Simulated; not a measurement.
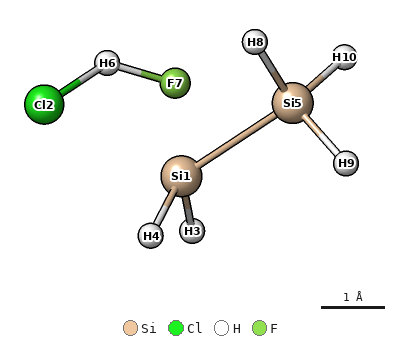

Si2H6ClF (coarse preliminary run), before the saddle-point search. The picture is a ball-and-stick view, seen at a tilt.

The reaction that was planned forms Si1–F7, Cl2–H6 and breaks Si1–Cl2, H6–F7 (atoms numbered from 1 in input order).

These are results of RKS PBE0-D4/def2-SVP, not measurements.

Input
```yaml
crystal:
  periodic: [false, false, false]
  atoms:
    - {symbol: Si, position_ang: [-0.825655, 0.025907, -0.465369]}
    - {symbol: Cl, position_ang: [-0.458588, 2.450871, -0.898820]}
    - {symbol: H, position_ang: [-1.343341, -0.816461, -1.582140]}
    - {symbol: H, position_ang: [-2.074704, 0.474426, 0.242087]}
    - {symbol: Si, position_ang: [0.579452, -0.814535, 1.205327]}
    - {symbol: H, position_ang: [0.716241, 1.383821, -1.634299]}
    - {symbol: F, position_ang: [0.811525, 0.190900, -1.612923]}
    - {symbol: H, position_ang: [1.116709, 0.367297, 1.947146]}
    - {symbol: H, position_ang: [-0.232119, -1.648414, 2.142712]}
    - {symbol: H, position_ang: [1.710481, -1.613913, 0.656278]}
basis:
  gaussian: {orbitals: def2-SVP}
hamiltonian: {xc: pbe0, dispersion: d4}
saddle:
  f_tol: 0.04
  max_steps: 70
  order_check: false
  mode_guess:
    - [0.6687, -0.8914, -0.3980]
    - [0.8190, 0.3636, -0.5945]
    - [0.0000, 0.0000, 0.0000]
    - [0.0000, 0.0000, 0.0000]
    - [0.0000, 0.0000, 0.0000]
    - [-0.7512, 1.6067, 0.4026]
    - [-0.7365, -1.0789, 0.5899]
    - [0.0000, 0.0000, 0.0000]
    - [0.0000, 0.0000, 0.0000]
    - [0.0000, 0.0000, 0.0000]
```

Q: Where does the saddle-point search end?

A: The search converged after 47 steps with a largest force component of 0.0089 eV/Å and a curvature of −2.80 eV/Å² along the mode that it followed. The largest move after the best rigid fit is that of Cl2, 1.33 Å. Largest moves by element: Cl 1.33 Å, F 1.27 Å, H 0.69 Å, Si 0.17 Å. Among the contacts that change: Cl2–Si5 4.021 → 3.267 Å, H6–F7 1.197 → 1.017 Å, Si1–Cl2 2.491 → 2.440 Å, Si1–H4 1.504 → 1.485 Å. Bond angles that change, for instance: H3–Si1–Si5 122.7° → 105.2°, H4–Si1–Si5 105.7° → 119.1°, Si1–Si5–H10 112.7° → 107.2°. Among other motions, groups turn about Si1–Si5 by about 35°.

The structure at the end:

```xyz
10

Si   -0.7298    0.0248   -0.4550
Cl    0.6970    2.0034   -0.4058
H    -1.1540   -1.2131   -1.1907
H    -1.9593    0.8154   -0.1950
Si    0.5363   -0.7420    1.3575
H     0.3358    1.3282   -1.9580
F    -0.1809    0.5317   -2.3215
H     0.6147    0.3033    2.4180
H    -0.0637   -1.9989    1.9081
H     1.9039   -1.0528    0.8422
```

After the run, drawn alike:

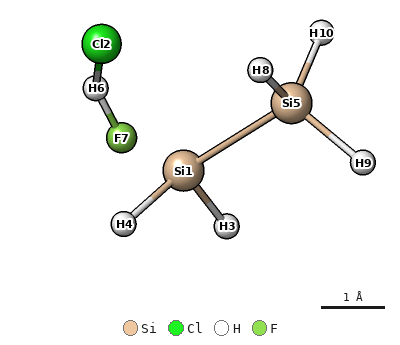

Run time: the run behind this (10 atoms in its input) took 2.7 min of wall time on 4 threads (processor not recorded). The program was a development build.
